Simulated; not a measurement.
The input:

```
crystal:
  lattice:
    - [0.0, 2.240421044, 2.240421044]
    - [2.240421044, 0.0, 2.240421044]
    - [2.240421044, 2.240421044, 0.0]
  atoms:
    - { symbol: Hf, position: [0.0, 0.0, 0.0] }
basis:
  ecutwfc: 600
  ecutrho_ratio: 5
kpoints:
  mp_grid: { grid: [16, 16, 16] }
  band_path:
    path:
      - [[0.0, 0.0, 0.0], [0.5, 0.0, 0.5], [0.625, 0.25, 0.625]]
      - [[0.375, 0.375, 0.75], [0.0, 0.0, 0.0], [0.5, 0.5, 0.5], [0.5, 0.25, 0.75], [0.5, 0.0, 0.5]]
    npoints: 10
hamiltonian:
  xc: pbe
scf:
  occupations: { method: gaussian, width: 0.05 }
output:
  forces: true
  stress: true
  eigenvalues: true
  populations: true
  dos: { projected: true, de: 0.02, nscf_kmesh: { grid: [24, 24, 24] } }
  bader: true
magnetization:
  noncollinear: true
  spin_orbit: true
checkpoint:
  read: start.run
  write: ck
  compress: false
  write_wavefunctions: false
  write_every: 100000
```

Predict the main features of the band structure and density of states. The path is Γ–X–U|K–Γ–L–W–X.

A metal: 4 spinor bands cross the Fermi level along this path (the two partners of a degenerate pair count as two). The density of states at the Fermi level is about 1.5 per eV and cell (mean within 0.25 eV). By projected weight, the states within 0.3 eV of the Fermi level are Hf 5d almost alone.

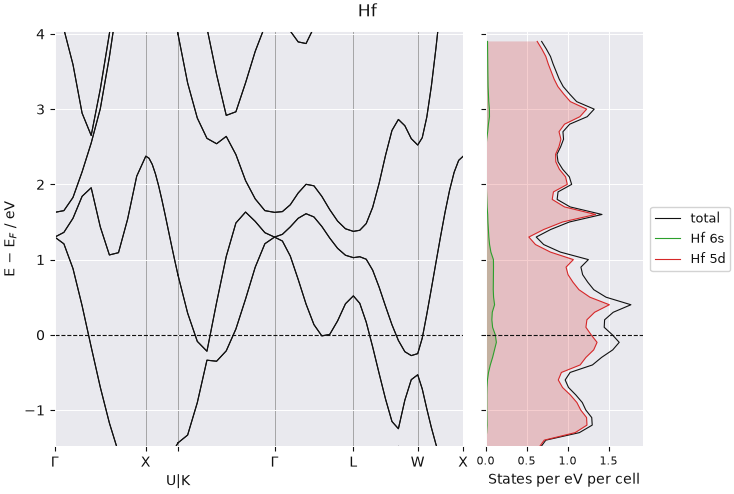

Band structure and density of states. Energies are counted from the Fermi level. The partial curves are projected on Löwdin-orthogonalised atomic shells.

Run time: the PBE single point with spin-orbit coupling behind this took 19 s on 4 threads (processor not recorded). The program was a development build.
